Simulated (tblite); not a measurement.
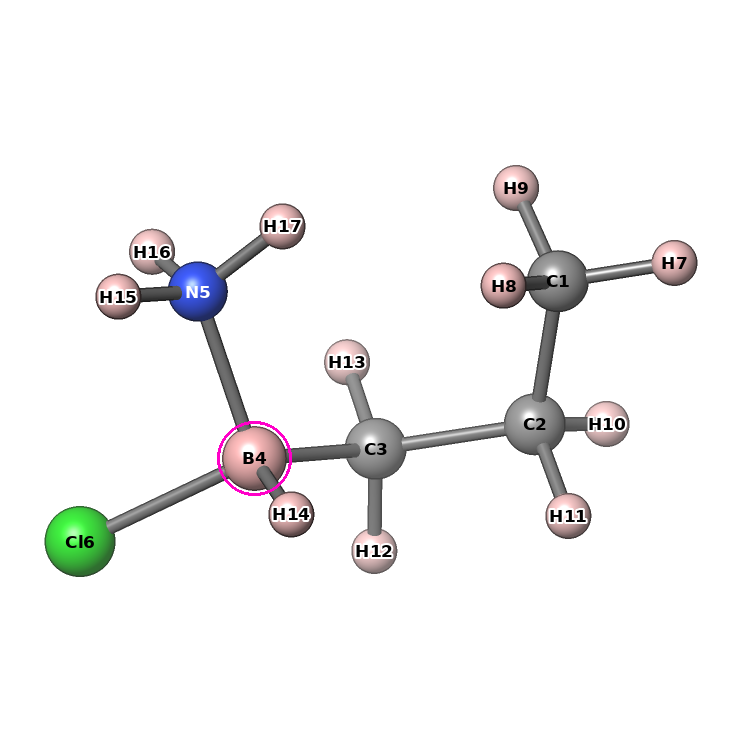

Distant atoms are faded towards the background colour. Circles mark the stereogenic atoms. The geometry was computed by an optimisation with GFN2-xTB. A GFN2-xTB frequency run at this geometry shows a minimum.

> What are the Cahn–Ingold–Prelog descriptors?

B4: S (priorities Cl6 > N5 > C3 > H14).

> Write the isomeric SMILES.

CCC[B@@H-]([NH3+])Cl

The GFN2-xTB harmonic vibrations run behind this (17 atoms in its input) took 0.48 s of wall time on one thread of Arm Neoverse V1, with a peak memory of 0.18 GiB. The host was shared with other jobs.
